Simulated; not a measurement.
## Simulated STM of Co(0001)-(2x1)-Sn surface alloy

Aim: Tersoff-Hamann images and vacuum spectra of Co(0001)-(2x1)-Sn surface alloy.

Main program and level: unnamed code; plane-wave DFT, PBE, built-in PAW, in the first sound run; inputs show where later runs differ.

### 1. Starting point

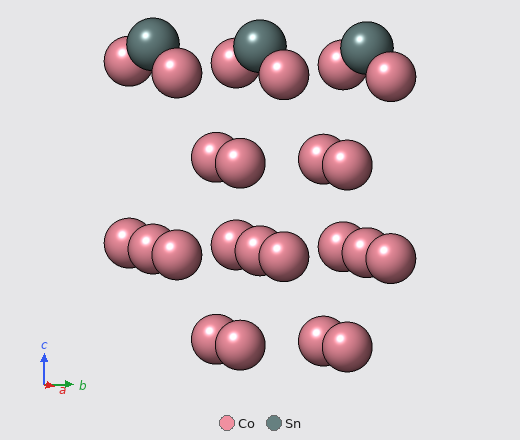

The starting structure, seen from the side, with the c axis up (cobalt pink, tin teal). 1×2×1 cells are drawn. Some periodic images of atoms are drawn too.

The cell holds 8 atoms: 7 Co and 1 Sn. Cell: a = 5.020 Å, b = 2.510 Å, c = 23.615 Å, α = 90.0°, β = 90.0°, γ = 60.0°. Vacuum lies along c.

### 2. Relaxation

The structure is relaxed first, because levels and dipoles at a surface follow the positions of the outer atoms.

input.yaml

```yaml
crystal:
  lattice:
    - [5.02, 0.0, 0.0]
    - [1.255, 2.1737237635, 0.0]
    - [0.0, 0.0, 23.61483]
  atoms:
    - { symbol: Co, position: [0.33333333, 0.66666667, 0.3599433068], spin: 1.7 }
    - { symbol: Co, position: [0.83333333, 0.66666667, 0.3599433068], spin: 1.7 }
    - { symbol: Co, position: [0.0, 0.0, 0.4461438003], spin: 1.7 }
    - { symbol: Co, position: [0.5, 0.0, 0.4461438003], spin: 1.7 }
    - { symbol: Co, position: [0.33333333, 0.66666667, 0.5323442938], spin: 1.7 }
    - { symbol: Co, position: [0.83333333, 0.66666667, 0.5323442938], spin: 1.7 }
    - { symbol: Co, position: [0.0, 0.0, 0.6185447873], spin: 1.7 }
    - { symbol: Sn, position: [0.5, 0.0, 0.6400566932] }
magnetization:
  spin_polarized: true
kpoints:
  mp_grid: { grid: [7, 13, 1] }
hamiltonian:
  xc: pbe
scf:
  occupations: { method: fermi_dirac, width: 0.1 }
  convergence: { dr2_threshold: 1.0e-08 }
efield:
  axis: 3
  dipole_correction: true
  ramp_position: 0.97
  ramp_width: 0.06
relax:
  f_tol: 0.015
  max_steps: 90
  constraints: [{ sites: [0, 1, 2, 3] }]
output:
  write_potential: true
  write_density: true
  volumetric_format: npy
```

Command:

```console
$ dft run input.yaml --threads 4 --pin off --max-ram 12288MiB --backend cpu --events-out ev --progress --plain --runs-dir out
```

Numbers of over 12 decimals in the logs are rounded to 6 here.

The program printed:

```text
Warning: crystal.symmetry: narrowed to the stabiliser of the k-point mesh — unitary ops 2 → 1; excluded 1 operation that carries a point of the 7×13×1 mesh (shift [0, 0, 0]) off the mesh (the run samples exactly the mesh kpoints.mp_grid names, as under crystal.symmetry.detect: false, and its converged state has the mesh's symmetry, not the crystal's; ε∞, the Born charges and the force constants of a linear response (`dielectric:` by the response, `phonons.method: dfpt`) are averaged over those of the crystal's operations that the state keeps within a tolerance, where `mesh_tensors`, `unaveraged_element` or `gamma_mean_max_change_ev_ang2` stands beside them; [rest of the remark cut]
Engine: dft, aarch64-unknown-linux-gnu
Pseudopotentials: kind: paw
Pseudopotential: Co, paw, valence charge 17, recommended cutoff 420 eV (normal), Co.paw
Pseudopotential: Sn, paw, valence charge 14, recommended cutoff 420 eV (normal), Sn.paw
Functional definition: PBE
  parameter kappa = 0.804
  parameter beta = 0.066725
  exchange = pbe_x(kappa = kappa, mu = beta*pi^2/3)
  correlation = pbe_c(beta = beta)
Crystal: 8 atoms, lattice volume = 257.687 Å³
Basis set: ecut = 420 eV, 5049 PW (Γ), exchange–correlation on 72×36×320 points (8 copies of the dense FFT grid, shifted against one another)
Bands: 87, of which v1, the nominal top of the filled ones, is band 67 counted from 1 (66 counted from 0)
Symmetry: 1 space group operations
k-points: 46 of 91 (time reversal used)
Non-local potential: Co, projectors of the file, l = 0: 3, l = 1: 2, l = 2: 3, l = 3: 1
Non-local potential: Sn, projectors of the file, l = 0: 2, l = 1: 2, l = 2: 2, l = 3: 2
PAW form: soft (Blöchl's): semilocal exchange-correlation on the pseudo side does not see the compensation charge
PAW one-centre angular grid: Co, 590 points (default); XC on 64 Gauss nodes
PAW one-centre angular grid: Sn, 590 points (default); XC on 64 Gauss nodes
Initial density: superposition of atomic densities (neutral atoms: chi_scale 0, normalization atom)
Starting moments: Σ|m| = 11.9 μB on 7 of 8 sites
Initial wavefunctions: pseudopotential atomic-orbital guess
Functional: x = pbe(κ = 0.804, μ = 0.219515), c = pbe(β = 0.066725)
SCF iter   1: F=—  HF=-41900.446615 eV  |F-HF|=—  |Δ(HF+E_count)|=         —  Δρ=4.04e-2 (↑1.18e-2 ↓4.04e-2)  dr2=1.52e1  dr2_m=9.07e-1  M=11.591 μB ∫|m|=12.081 μB  β_m=1.00  ethr=3.10e-3  p=-0.000 e·Å  D=-2.60e-6 V/Å  ΔV_dip=0.00 eV  dr2_dipole=1.58e0  V_vac-E_F(+/−)=7.25/7.25 eV  ⟨swp⟩=10.3  Hψ=43538  notcnv=0  defer=194
Mixer restart at iter 1: flushing history
efield: sawtooth ramp at fractional position 0.9700 (set: `efield.ramp_position`, or a place that a band, a saddle search or an elastic batch's reference lends), width 0.0600; the density the first Hamiltonian is built on has a dipole p = -0.000 e·Å; the dipole correction subtracts the counter field D = -2.60e-6 V/Å, which shifts the + side's vacuum level by +0.00 eV against the − side's; the planar-averaged density in the ramp window peaks in size at 7.0e-6 e/Å³
preconditioner: auto → LDOS  [metal: Δε(μ)=0.002 eV  Ē_g=9.316 eV  σ=0.100 eV  W_gap=0.01  n_scr=48 (ndim 8)  ℏωp=20.3 eV  f_vac=0.570  D(μ)=10.19/eV (n_scr^D=68)]
spin=Collinear: LDOS preconditioning applied to the charge; magnetization (m = ρ↑ − ρ↓) channel mixes plain (no charge-response kernel on spin).
SCF iter   2: F=—  HF=-41899.563044 eV  |F-HF|=—  |Δ(HF+E_count)|=   8.84e-1  Δρ=1.25e-2 (↑1.25e-2 ↓7.12e-3)  dr2=2.41e0  dr2_m=1.05e-1  M=11.555 μB ∫|m|=12.482 μB  β_m=0.35  ethr=3.10e-3  p=0.040 e·Å  D=2.83e-2 V/Å  ΔV_dip=-0.67 eV  dr2_dipole=3.30e-1  V_vac-E_F(+/−)=5.80/6.47 eV  ⟨swp⟩=2.6  Hψ=13526  notcnv=0  defer=500
density mixer auto → msr1: a metal under ldos (density of states about μ 2.73 of a free-electron gas's, 48 screened modes)
SCF iter   3: F=—  HF=-41902.290668 eV  |F-HF|=—  |Δ(HF+E_count)|=    2.73e0  Δρ=5.41e-3 (↑5.41e-3 ↓4.56e-3)  dr2=2.13e-1  dr2_m=3.30e-2  M=11.523 μB ∫|m|=12.594 μB  β_m=0.44  ethr=1.81e-3  p=0.067 e·Å  D=4.70e-2 V/Å  ΔV_dip=-1.11 eV  dr2_dipole=8.76e-3  V_vac-E_F(+/−)=4.75/5.86 eV  ⟨swp⟩=3.2  Hψ=12700  notcnv=0  defer=503
SCF iter   4: F=—  HF=-41903.860881 eV  |F-HF|=—  |Δ(HF+E_count)|=         —  Δρ=1.14e-2 (↑9.76e-3 ↓1.14e-2)  dr2=2.91e-1  dr2_m=2.51e-1  M=11.459 μB ∫|m|=12.611 μB  β_m=0.44  ethr=1.60e-4  p=0.078 e·Å  D=5.51e-2 V/Å  ΔV_dip=-1.30 eV  dr2_dipole=1.07e-1  V_vac-E_F(+/−)=4.11/5.41 eV  ⟨swp⟩=2.6  Hψ=14461  notcnv=0  defer=548
SCF iter   5: F=—  HF=-41904.152841 eV  |F-HF|=—  |Δ(HF+E_count)|=   2.92e-1  Δρ=7.35e-3 (↑6.12e-3 ↓7.35e-3)  dr2=8.32e-2  dr2_m=1.01e-1  M=11.354 μB ∫|m|=12.491 μB  β_m=0.72  ethr=1.60e-4  p=0.073 e·Å  D=5.14e-2 V/Å  ΔV_dip=-1.21 eV  dr2_dipole=2.92e-2  V_vac-E_F(+/−)=4.06/5.28 eV  ⟨swp⟩=2.2  Hψ=9718  notcnv=0  defer=540
SCF iter   6: F=—  HF=-41904.349707 eV  |F-HF|=—  |Δ(HF+E_count)|=   1.97e-1  Δρ=2.95e-3 (↑2.95e-3 ↓1.70e-3)  dr2=1.03e-2  dr2_m=1.16e-2  M=11.150 μB ∫|m|=12.280 μB  β_m=0.86  ethr=6.25e-5  p=0.065 e·Å  D=4.55e-2 V/Å  ΔV_dip=-1.07 eV  dr2_dipole=1.47e-3  V_vac-E_F(+/−)=3.97/5.05 eV  ⟨swp⟩=2.3  Hψ=14948  notcnv=0  defer=525
SCF iter   7: F=—  HF=-41904.359182 eV  |F-HF|=—  |Δ(HF+E_count)|=   9.47e-3  Δρ=2.52e-3 (↑2.52e-3 ↓1.90e-3)  dr2=4.28e-2  dr2_m=6.05e-4  M=11.101 μB ∫|m|=12.236 μB  β_m=0.66  ethr=7.75e-6  p=0.063 e·Å  D=4.41e-2 V/Å  ΔV_dip=-1.04 eV  dr2_dipole=3.30e-3  V_vac-E_F(+/−)=3.94/4.98 eV  ⟨swp⟩=3.0  Hψ=18583  notcnv=0  defer=533
SCF iter   8: F=—  HF=-41904.347766 eV  |F-HF|=—  |Δ(HF+E_count)|=   1.14e-2  Δρ=3.54e-4 (↑3.54e-4 ↓2.54e-4)  dr2=3.74e-4  dr2_m=6.58e-5  M=11.082 μB ∫|m|=12.221 μB  β_m=0.66  ethr=7.75e-6  p=0.062 e·Å  D=4.38e-2 V/Å  ΔV_dip=-1.03 eV  dr2_dipole=4.79e-5  V_vac-E_F(+/−)=3.94/4.97 eV  ⟨swp⟩=2.2  Hψ=15789  notcnv=0  defer=525
SCF iter   9: F=—  HF=-41904.348082 eV  |F-HF|=—  |Δ(HF+E_count)|=   3.16e-4  Δρ=2.57e-4 (↑1.94e-4 ↓2.57e-4)  dr2=3.29e-4  dr2_m=1.52e-5  M=11.091 μB ∫|m|=12.231 μB  β_m=0.60  ethr=2.81e-7  p=0.063 e·Å  D=4.40e-2 V/Å  ΔV_dip=-1.04 eV  dr2_dipole=2.74e-5  V_vac-E_F(+/−)=3.94/4.97 eV  ⟨swp⟩=2.8  Hψ=15888  notcnv=0  defer=520
SCF iter  10: F=—  HF=-41904.348234 eV  |F-HF|=—  |Δ(HF+E_count)|=   1.52e-4  Δρ=1.19e-4 (↑6.69e-5 ↓1.19e-4)  dr2=4.67e-5  dr2_m=4.59e-6  M=11.094 μB ∫|m|=12.235 μB  β_m=0.75  ethr=2.48e-7  p=0.063 e·Å  D=4.42e-2 V/Å  ΔV_dip=-1.04 eV  dr2_dipole=7.11e-8  V_vac-E_F(+/−)=3.94/4.98 eV  ⟨swp⟩=2.0  Hψ=10786  notcnv=0  defer=519
[...]
preconditioner: auto → LDOS  [metal: Δε(μ)=0.003 eV  Ē_g=9.137 eV  σ=0.100 eV  W_gap=0.01  n_scr=30 (ndim 8)  ℏωp=20.3 eV  f_vac=0.581  D(μ)=9.62/eV (n_scr^D=62)]
spin=Collinear: LDOS preconditioning applied to the charge; magnetization (m = ρ↑ − ρ↓) channel mixes plain (no charge-response kernel on spin).
SCF iter   2: F=—  HF=-41904.374499 eV  |F-HF|=—  |Δ(HF+E_count)|=   4.72e-5  Δρ=9.34e-5 (↑9.34e-5 ↓8.55e-5)  dr2=4.78e-5  dr2_m=3.62e-6  M=11.263 μB ∫|m|=12.378 μB  β_m=0.37  ethr=1.32e-7  p=0.069 e·Å  D=4.86e-2 V/Å  ΔV_dip=-1.15 eV  dr2_dipole=9.10e-6  V_vac-E_F(+/−)=3.84/4.99 eV  ⟨swp⟩=2.0  Hψ=10224  notcnv=0  defer=528
density mixer auto → msr1: a metal under ldos (density of states about μ 2.58 of a free-electron gas's, 48 screened modes)
SCF iter   3: F=—  HF=-41904.374503 eV  |F-HF|=—  |Δ(HF+E_count)|=   3.29e-6  Δρ=5.96e-5 (↑5.96e-5 ↓4.75e-5)  dr2=1.55e-5  dr2_m=2.86e-6  M=11.262 μB ∫|m|=12.376 μB  β_m=0.68  ethr=3.60e-8  p=0.069 e·Å  D=4.85e-2 V/Å  ΔV_dip=-1.15 eV  dr2_dipole=2.93e-6  V_vac-E_F(+/−)=3.84/4.99 eV  ⟨swp⟩=2.0  Hψ=10670  notcnv=0  defer=528
SCF iter   4: F=—  HF=-41904.374516 eV  |F-HF|=—  |Δ(HF+E_count)|=   1.28e-5  Δρ=3.55e-5 (↑3.20e-5 ↓3.55e-5)  dr2=5.04e-6  dr2_m=2.22e-6  M=11.260 μB ∫|m|=12.374 μB  β_m=0.74  ethr=1.17e-8  p=0.069 e·Å  D=4.84e-2 V/Å  ΔV_dip=-1.14 eV  dr2_dipole=8.78e-8  V_vac-E_F(+/−)=3.84/4.99 eV  ⟨swp⟩=2.0  Hψ=13705  notcnv=0  defer=528
SCF iter   5: F=—  HF=-41904.374518 eV  |F-HF|=—  |Δ(HF+E_count)|=   2.09e-6  Δρ=1.37e-5 (↑1.03e-5 ↓1.37e-5)  dr2=1.30e-6  dr2_m=1.61e-7  M=11.259 μB ∫|m|=12.373 μB  β_m=0.77  ethr=3.79e-9  p=0.069 e·Å  D=4.84e-2 V/Å  ΔV_dip=-1.14 eV  dr2_dipole=2.62e-7  V_vac-E_F(+/−)=3.84/4.99 eV  ⟨swp⟩=2.1  Hψ=11711  notcnv=0  defer=528
SCF iter   6: F=—  HF=-41904.374518 eV  |F-HF|=—  |Δ(HF+E_count)|=   2.14e-7  Δρ=1.49e-5 (↑1.49e-5 ↓6.31e-6)  dr2=1.08e-6  dr2_m=9.59e-8  M=11.259 μB ∫|m|=12.373 μB  β_m=0.62  ethr=9.76e-10  p=0.069 e·Å  D=4.84e-2 V/Å  ΔV_dip=-1.14 eV  dr2_dipole=2.12e-8  V_vac-E_F(+/−)=3.84/4.99 eV  ⟨swp⟩=3.8  Hψ=18730  notcnv=0  defer=528
SCF iter   7: F=—  HF=-41904.374518 eV  |F-HF|=—  |Δ(HF+E_count)|=   1.97e-7  Δρ=4.57e-6 (↑4.57e-6 ↓2.17e-6)  dr2=5.42e-8  dr2_m=1.61e-8  M=11.259 μB ∫|m|=12.373 μB  β_m=0.66  ethr=8.09e-10  p=0.069 e·Å  D=4.84e-2 V/Å  ΔV_dip=-1.14 eV  dr2_dipole=1.74e-9  V_vac-E_F(+/−)=3.84/4.99 eV  ⟨swp⟩=2.0  Hψ=10697  notcnv=0  defer=528
SCF iter   8: F=—  HF=-41904.374518 eV  |F-HF|=—  |Δ(HF+E_count)|=   4.24e-8  Δρ=1.60e-6 (↑1.60e-6 ↓1.59e-6)  dr2=7.25e-9  dr2_m=3.40e-9  M=11.259 μB ∫|m|=12.373 μB  β_m=0.67  ethr=4.07e-11  p=0.069 e·Å  D=4.84e-2 V/Å  ΔV_dip=-1.14 eV  dr2_dipole=3.38e-14  V_vac-E_F(+/−)=3.84/4.99 eV  ⟨swp⟩=2.5  Hψ=15617  notcnv=0  defer=528
SCF iter   9: F=—  HF=-41904.374518 eV  |F-HF|=—  |Δ(HF+E_count)|=   1.76e-8  Δρ=5.61e-7 (↑5.61e-7 ↓3.07e-7)  dr2=8.93e-10  dr2_m=2.35e-10  M=11.259 μB ∫|m|=12.373 μB  β_m=0.68  ethr=5.45e-12  p=0.069 e·Å  D=4.84e-2 V/Å  ΔV_dip=-1.14 eV  dr2_dipole=3.12e-12  V_vac-E_F(+/−)=3.84/4.99 eV  ⟨swp⟩=2.6  Hψ=15565  notcnv=0  defer=528
SCF iter  10: F=-41904.374518 eV  HF=-41904.374518 eV  |F-HF|=3.94e-9  |Δ(HF+E_count)|=   1.13e-9  Δρ=1.13e-6 (↑2.85e-7 ↓1.13e-6)  dr2=5.41e-9  dr2_m=6.30e-10  M=11.259 μB ∫|m|=12.373 μB  ethr=1.00e-12  p=0.069 e·Å  D=4.84e-2 V/Å  ΔV_dip=-1.14 eV  dr2_dipole=5.61e-10  V_vac-E_F(+/−)=3.84/4.99 eV  ⟨swp⟩=5.7  Hψ=47632  notcnv=0
SCF 5 converged in 10 iterations: F = -41904.374518 eV  dr2 = 5.41e-9
relax step   5: F+E_penalty+E_count = -41904.37451772 eV  Δ(F+E_penalty+E_count) = -9.275e-5 eV  max|allowed force component| = 2.152e-3 eV/Å  Δτ_max = 0.0106 Å  (10 SCF iters, accepted)
NSCF: frozen V_eff on 46 k-points
the band table was solved once a step of the walk had ended and its energy, with any forces and stress, was formed, with the checks that follow a solve (42962 applications of the Hamiltonian). They found nothing against the state; the energy, forces and stress were not computed again (output.eigenvalues in the input reference)
WARN: The output density's exchange-correlation potential varies sharply where the density is thin. Do not read a vacuum level from v_tot or v_xc, or from such a field of the output density. On a cell that repeats whose density bears no net charge and no dipole along the vacuum's axis use v_es (v_loc + v_h of the components); under efield.dipole_correction with no amplitude use v_es + v_field, which holds any externa [...]
SCF converged after 10 iterations
Magnetization: 11.2592 μB (72.1296 up, 60.8704 down)
Absolute magnetization: 12.3780 μB (∫|ρ↑−ρ↓|, with the PAW one-centre terms)
Spin contamination: 0.2431 ħ² per cell (⟨S²⟩ above its minimum at these occupations)
Per-site moments (μB) at R_I (Å): [(1.815567, 1.030734), (1.819577, 1.030734), (1.741697, 1.021144), (1.711665, 1.016317), (1.685293, 1.006888), (1.722786, 1.004712), (1.202612, 1.004712), (-0.00946873, 1.035375)]
Free energy (F): -41904.374518 eV
Harris-Foulkes:  -41904.374518 eV  (|F-HF|=3.94e-9)
Internal energy: -41904.059984 eV  (E = F + TS)
E sigma→0 (E₀):  -41904.217251 eV
Entropy (-TS):   -0.314534 eV (-39.317 meV/atom)
Fermi energy:    4.035883 eV
Dipole field:    D = 0.048442 V/Å  (p = 0.068984 e·Å, saw-weighted, corrected)
Work function:   Φ+ = 3.8430 eV   Φ− = 4.9870 eV
Levels:          The Fermi level and band energies are counted from a zero that moves with the ramp; work functions are not
--- Per-component energies (eV) ---
  E_band       = -3627.489761
  E_kinetic    = 3360.339694
  E_local      = -270273.211043  (includes V_loc(G=0)·N_el)
  E_nonlocal   = 3159.471601
  E_hartree    = 132721.718605
  E_xc         = -1491.282840
  E_vxc        = -1526.684610  (∫ρ·V_xc dr)
  E_paw        = -14752.775179  (= ΣΔE_a)
  E_vpaw       = -3792.685555  (= ΣTr[D̂ρ^β])
  E_aug_tail   = 0.000527  (compensation charges beyond the density's cutoff)
  E_efield     = 0.001671  (sawtooth field / dipole correction)
  E_vefield    = 1.849496  (∫n·V_field dr)
  E_ewald      = 105371.676979
  E_smearing   = -0.314534  (= −TS)
  E_closure    = 0.000000  (closes the sum)
  Σ components = -41904.374518   (vs F -41904.374518, Δ=0.00e0)
--- Forces (eV/Å), atoms counted from 1 ---
  atom   1  Co     0.00857293    -0.00598888     0.42634695
  atom   2  Co    -0.00785253     0.00375856     0.35799441
  atom   3  Co     0.06105163    -0.03437390    -0.30194846
  atom   4  Co    -0.06109106     0.03617119    -0.48101988
  atom   5  Co    -0.00083519     0.00054833     0.00057670
  atom   6  Co     0.00035576    -0.00026547    -0.00215171
  atom   7  Co    -0.00143272     0.00084369    -0.00006937
  atom   8  Sn     0.00123051    -0.00069312     0.00025150
  max |Σ_I F_I| component: 1.99e-5 eV/Å
--- Band table (eV; the first three rows and the last of 92) ---
  k-point 0 ↑: bands = [... 63 lower, 2.7947, 2.8346, 2.9069, 3.0260, 3.0910, 3.2613, 3.3307, 3.3813, ... 16 higher]
  k-point 1 ↑: bands = [... 63 lower, 2.7156, 2.7512, 2.8392, 2.9657, 3.0370, 3.0815, 3.1231, 3.2983, ... 16 higher]
  k-point 2 ↑: bands = [... 63 lower, 2.5981, 2.6839, 2.7204, 2.8022, 2.8541, 3.0512, 3.1250, 3.2900, ... 16 higher]
  k-point 45 ↓: bands = [... 63 lower, 4.1322, 4.1966, 4.2932, 4.3986, 4.4575, 4.6121, 4.6408, 4.7285, ... 16 higher]
--- Relaxed structure (5 steps of the walk, 5 accepted, 0 SCFs on fresh bases) ---
  F+E_penalty+E_count = -41904.37451772 eV   max|allowed force component| = 2.152e-3 eV/Å
  atoms:
    - { symbol: Co, position: [0.333333, 0.66666667, 0.359943] }
    - { symbol: Co, position: [0.833333, 0.666667, 0.359943] }
    - { symbol: Co, position: [0.0, 0.0, 0.446144] }
    - { symbol: Co, position: [0.500000, 0, 0.446144] }
    - { symbol: Co, position: [0.339684, 0.660143, 0.530949] }
    - { symbol: Co, position: [0.830685, 0.669158, 0.530966] }
    - { symbol: Co, position: [0.00208397, -0.00219738, 0.613541] }
    - { symbol: Sn, position: [0.500622, -0.000790391, 0.642604] }
```

Run time: 7.2 min. Hardware: 4 threads of Arm Neoverse V1, shared host; peak memory 1.8 GiB; 28 min of CPU time.

Relaxation path:

| step | energy less that of the first step (eV) | largest force component (eV/Å) |
| --- | --- | --- |
| 1 | 0.0000 | 0.3055 |
| 2 | -0.0122 | 0.2312 |
| 3 | -0.0251 | 0.0488 |
| 4 | -0.0261 | 0.0158 |
| 5 | -0.0262 | 0.0022 |

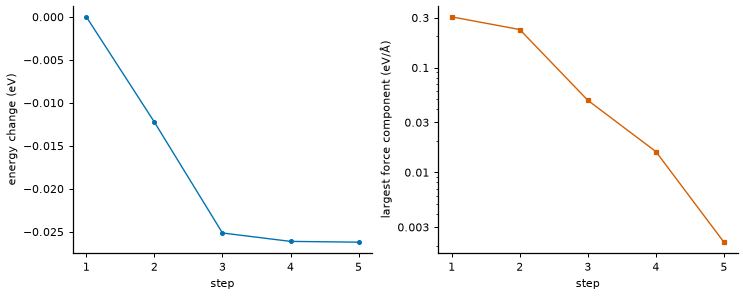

Energy and largest force along the relaxation.

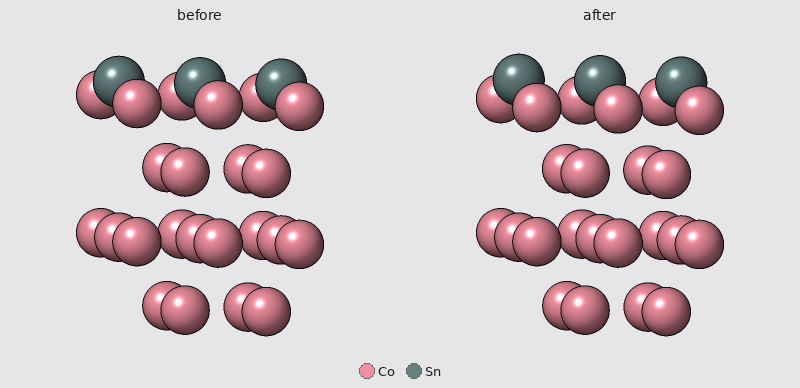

Before and after, at one scale.

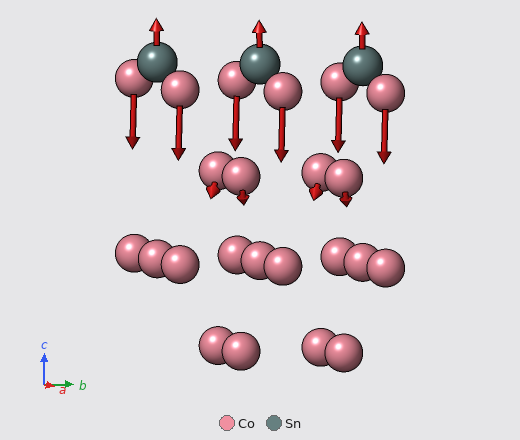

Displacements in the relaxation, exaggerated; the longest in the cell stands for 0.12 Å. 1×2×1 cells are drawn. Some periodic images of atoms are drawn too.

The atoms that moved most (Å):

| atom | dx | dy | dz | length |
| --- | --- | --- | --- | --- |
| Co7 | 0.008 | -0.005 | -0.118 | 0.119 |
| Sn8 | 0.002 | -0.002 | 0.060 | 0.060 |
| Co5 | 0.024 | -0.014 | -0.033 | 0.043 |
| Co6 | -0.010 | 0.005 | -0.033 | 0.035 |

Numbers from this step:

```
energy at zero smearing        : -41904.2173 eV
total moment                   : 11.26 μB
site moments                   : 1.816, 1.820, 1.742, 1.712, 1.685, 1.723, 1.203, -0.009469 μB
work function, upper face      : 3.843 eV
work function, lower face      : 4.987 eV
dipole along the normal        : 0.06898 e·Å
step between the vacuum levels : -1.144 eV
```

Site moment by atom:

| atom | site moment (μB) |
| --- | --- |
| Co1 | 1.82 |
| Co2 | 1.82 |
| Co3 | 1.74 |
| Co4 | 1.71 |
| Co5 | 1.69 |
| Co6 | 1.72 |
| Co7 | 1.20 |
| Sn8 | -0.01 |

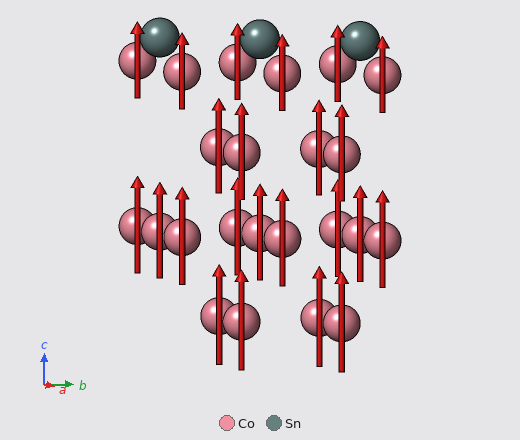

Site moment as arrows, the longest 1.82 μB. Up and down stand for the sign. Arrows give size and sign along the axis of quantisation, drawn up and down the page. 1×2×1 cells are drawn. Some periodic images of atoms are drawn too.

The relaxation took 5 steps and lowered the energy by 0.026 eV; the largest force on the free atoms ends at 0.0022 eV/Å.

The work function of the upper face is 3.84 eV.

[end of part 1 of 4]

[Logs are printed without paths, hosts, clocks, repeated set-up lines and the standing remarks that a program may print on its own settings, such as how far it seeks lower states.]

[Hosts, paths, dates, database ids (printed as entryN), source tags and the programs' standing remarks are cut or masked in the printed files.]
